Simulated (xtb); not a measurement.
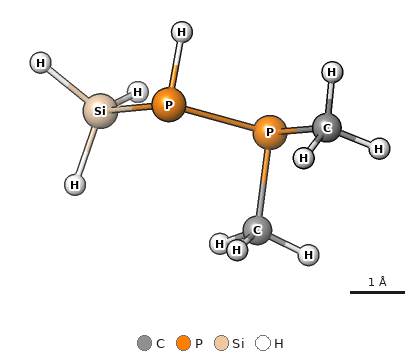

*The input geometry (ball-and-stick view, seen at a tilt).*

Bond lengths as drawn: C–H 1.09 Å, C–P 1.85 Å, H–P 1.39 Å, H–Si 1.46 to 1.47 Å, P–P 2.18 Å and P–Si 2.24 Å.

Frequency calculation of C2H10P2Si (part 1 of 2)

C2H10P2Si, SMILES CP(C)P[SiH3], computed with GFN2-xTB (xtb 6.7.1).

The geometry was optimised with GFN2-xTB.

The input (input.xyz):
```
15
C2H10P2Si
C     -0.90678    -1.05852     1.00605
P      0.09810    -0.79707    -0.52794
C      1.62588    -1.70253    -0.00291
P      0.78420     1.22695    -0.09715
Si    -1.07450     2.31084    -0.72676
H     -1.83991    -0.50278     0.92513
H     -0.36224    -0.73094     1.89130
H     -1.13743    -2.11975     1.09018
H      2.41912    -1.50715    -0.72360
H      1.94812    -1.38276     0.98757
H      1.41393    -2.77144     0.00319
H      1.41450     1.34359    -1.32772
H     -1.80148     1.64862    -1.81227
H     -1.93640     2.39667     0.45592
H     -0.64511     3.64630    -1.14098
```

File xcontrol:
```
$hess
   step=0.01
$end
```

Hardware: 1 thread of Intel Xeon @ 2.50GHz (Skylake/Cascade Lake), 189 GiB of memory available, shared host.

Command:
```bash
xtb --hess -I xcontrol --gfn 2 -c 0 -P 1 -- input.xyz > xtb.out
```

What the program printed:
```
* xtb version 6.7.1
   ID    Z sym.   atoms
    1    6 C      1, 3
    2   15 P      2, 4
    3   14 Si     5
    4    1 H      6-15

           -------------------------------------------------
          |                Calculation Setup                |
           -------------------------------------------------

          program call               : xtb --hess -I xcontrol --gfn 2 -c 0 -P 1 -- input.xyz
          coordinate file            : input.xyz
          omp threads                :                     1

           -------------------------------------------------
          |                 G F N 2 - x T B                 |
           -------------------------------------------------

      * Hamiltonian:
        H0-scaling (s, p, d)           1.850000    2.230000    2.230000
        zeta-weighting                 0.500000
      * Dispersion:
        s8                             2.700000
        a1                             0.520000
        a2                             5.000000
        s9                             5.000000
      * Repulsion:
        kExp                           1.500000    1.000000
        rExp                           1.000000
      * Coulomb:
        alpha                          2.000000
        third order                    shell-resolved
        anisotropic                    true
        a3                             3.000000
        a5                             4.000000
        cn-shift                       1.200000
        cn-exp                         4.000000
        max-rad                        5.000000

          ...................................................
          :                      SETUP                      :
          :.................................................:
          :  # basis functions                  48          :
          :  # atomic orbitals                  45          :
          :  # shells                           23          :
          :  # electrons                        32          :
          :  max. iterations                   250          :
          :  Hamiltonian                  GFN2-xTB          :
          :  restarted?                      false          :
          :  GBSA solvation                  false          :
          :  PC potential                    false          :
          :  electronic temp.          300.0000000     K    :
          :  accuracy                    1.0000000          :
          :  -> integral cutoff          0.2500000E+02      :
          :  -> integral neglect         0.1000000E-07      :
          :  -> SCF convergence          0.1000000E-05 Eh   :
          :  -> wf. convergence          0.1000000E-03 e    :
          :  Broyden damping             0.4000000          :
          :  net charge                          0          :
          :  unpaired electrons                  0          :
          ...................................................

 iter      E             dE          RMSdq      gap      omega  full diag
   1    -16.2082646 -0.162083E+02  0.626E+00    4.00       0.0  T
   2    -16.3242702 -0.116006E+00  0.286E+00    3.80       1.0  T
   3    -16.3264193 -0.214911E-02  0.172E+00    3.95       1.0  T
   4    -16.3273934 -0.974019E-03  0.622E-01    3.92       1.0  T
   5    -16.3274549 -0.615766E-04  0.544E-01    3.94       1.0  T
   6    -16.3275844 -0.129488E-03  0.206E-01    3.92       1.0  T
   7    -16.3276079 -0.234587E-04  0.608E-02    3.91       1.0  T
   8    -16.3276088 -0.953834E-06  0.233E-02    3.91       1.1  T
   9    -16.3276090 -0.144288E-06  0.991E-03    3.91       2.6  T
  10    -16.3276091 -0.101515E-06  0.421E-03    3.91       6.1  T
  11    -16.3276091 -0.303930E-08  0.173E-03    3.91      14.9  T
  12    -16.3276091 -0.183468E-08  0.718E-04    3.91      36.0  T
  13    -16.3276091 -0.150532E-09  0.243E-04    3.91     106.1  T

   *** convergence criteria satisfied after 13 iterations ***

         #    Occupation            Energy/Eh            Energy/eV
      -------------------------------------------------------------
         1        2.0000           -0.7354679             -20.0131
       ...           ...                  ...                  ...
        10        2.0000           -0.4536622             -12.3448
        11        2.0000           -0.4440383             -12.0829
        12        2.0000           -0.4428372             -12.0502
        13        2.0000           -0.4327969             -11.7770
        14        2.0000           -0.4175917             -11.3632
        15        2.0000           -0.3919385             -10.6652
        16        2.0000           -0.3632096              -9.8834 (HOMO)
        17                         -0.2195898              -5.9753 (LUMO)
        18                         -0.2084331              -5.6718
        19                         -0.1928743              -5.2484
        20                         -0.1864940              -5.0748
        21                         -0.1678624              -4.5678
       ...                                ...                  ...
        45                          1.0829711              29.4691
      -------------------------------------------------------------
                  HL-Gap            0.1436197 Eh            3.9081 eV
             Fermi-level           -0.2913997 Eh           -7.9294 eV

 SCC (total)                   0 d,  0 h,  0 min,  0.125 sec
 SCC setup                      ...        0 min,  0.000 sec (  0.157%)
 Dispersion                     ...        0 min,  0.000 sec (  0.120%)
 classical contributions        ...        0 min,  0.000 sec (  0.032%)
 integral evaluation            ...        0 min,  0.018 sec ( 14.358%)
 iterations                     ...        0 min,  0.074 sec ( 59.041%)
 molecular gradient             ...        0 min,  0.032 sec ( 26.020%)
 printout                       ...        0 min,  0.000 sec (  0.245%)

         :::::::::::::::::::::::::::::::::::::::::::::::::::::
         ::                     SUMMARY                     ::
         :::::::::::::::::::::::::::::::::::::::::::::::::::::
         :: total energy             -16.155610152232 Eh    ::
         :: gradient norm              0.000052349260 Eh/a0 ::
         :: HOMO-LUMO gap              3.908091429921 eV    ::
         ::.................................................::
         :: SCC energy               -16.327582700919 Eh    ::
         :: -> isotropic ES            0.018509026952 Eh    ::
         :: -> anisotropic ES          0.000348485979 Eh    ::
         :: -> anisotropic XC          0.009196548445 Eh    ::
         :: -> dispersion             -0.012014153640 Eh    ::
         :: repulsion energy           0.171972548688 Eh    ::
         :: add. restraining           0.000000000000 Eh    ::
         :: total charge              -0.000000000000 e     ::
         :::::::::::::::::::::::::::::::::::::::::::::::::::::

           -------------------------------------------------
          |                Numerical Hessian                |
           -------------------------------------------------
step length          :   0.01000
SCC accuracy         :   0.30000
Hessian scale factor :   1.00000
frozen atoms in %    :   0.00000    0
RMS gradient         :   0.00005
estimated CPU  time      0.03 min

writing file <hessian>.

 projected vibrational frequencies (cm⁻¹)
eigval :       -0.00    -0.00    -0.00     0.00     0.00     0.00
eigval :       39.66    83.63   106.97   149.66   182.99   199.95
eigval :      211.74   281.33   449.39   474.53   489.95   525.58
eigval :      689.32   699.73   732.68   740.38   757.64   761.85
eigval :      780.19   820.05   859.65   900.15   935.96  1311.28
eigval :     1314.19  1431.44  1442.46  1444.49  1452.84  2230.67
eigval :     2239.74  2260.58  2296.30  2981.12  2985.07  2993.13
eigval :     3000.52  3003.78  3005.81
           -------------------------------------------------
          |                Property Printout                |
           -------------------------------------------------

    * Orbital Energies and Occupations

         #    Occupation            Energy/Eh            Energy/eV
      -------------------------------------------------------------
         1        2.0000           -0.7354696             -20.0131
       ...           ...                  ...                  ...
         4        2.0000           -0.5927777             -16.1303
         5        2.0000           -0.5721387             -15.5687
         6        2.0000           -0.4954233             -13.4812
         7        2.0000           -0.4938767             -13.4391
         8        2.0000           -0.4830966             -13.1457
         9        2.0000           -0.4780325             -13.0079
        10        2.0000           -0.4536628             -12.3448
        11        2.0000           -0.4440390             -12.0829
        12        2.0000           -0.4428379             -12.0502
        13        2.0000           -0.4327974             -11.7770
        14        2.0000           -0.4175922             -11.3633
        15        2.0000           -0.3919393             -10.6652
        16        2.0000           -0.3632102              -9.8835 (HOMO)
        17                         -0.2195908              -5.9754 (LUMO)
        18                         -0.2084343              -5.6718
        19                         -0.1928761              -5.2484
        20                         -0.1864952              -5.0748
        21                         -0.1678633              -4.5678
        22                         -0.1518253              -4.1314
        23                         -0.1139896              -3.1018
        24                         -0.0910786              -2.4784
        25                         -0.0546479              -1.4870
        26                          0.0064125               0.1745
        27                          0.0406528               1.1062
       ...                                ...                  ...
        45                          1.0829706              29.4691
      -------------------------------------------------------------
                  HL-Gap            0.1436194 Eh            3.9081 eV
             Fermi-level           -0.2914005 Eh           -7.9294 eV

     #   Z          covCN         q      C6AA      α(0)
     1   6 C        3.704    -0.088    22.332     6.756
     2  15 P        2.871    -0.140   166.740    23.204
     3   6 C        3.704    -0.084    22.261     6.745
     4  15 P        2.894    -0.290   173.937    23.698
     5  14 Si       3.719     0.466    97.927    18.947
     6   1 H        0.926     0.047     2.362     2.403
     7   1 H        0.925     0.057     2.230     2.335
     8   1 H        0.926     0.051     2.313     2.378
     9   1 H        0.926     0.053     2.286     2.365
    10   1 H        0.925     0.062     2.172     2.305
    11   1 H        0.926     0.049     2.332     2.388
    12   1 H        0.977     0.032     2.545     2.493
    13   1 H        0.918    -0.057     4.263     3.229
    14   1 H        0.918    -0.077     4.834     3.439
    15   1 H        0.919    -0.080     4.921     3.469

 Mol. C6AA /au·bohr⁶  :       3878.306583
 Mol. C8AA /au·bohr⁸  :     149416.227675
 Mol. α(0) /au        :        106.154796

Wiberg/Mayer (AO) data.
largest (>0.10) Wiberg bond orders for each atom

 ---------------------------------------------------------------------------
     #   Z sym  total        # sym  WBO       # sym  WBO       # sym  WBO
```

Timing: the xtb run behind this (15 atoms in its input) took 3 s of wall time on one thread of Intel Xeon at 2.5 GHz (Skylake/Cascade Lake). The machine was shared with other jobs, which can slow a run.
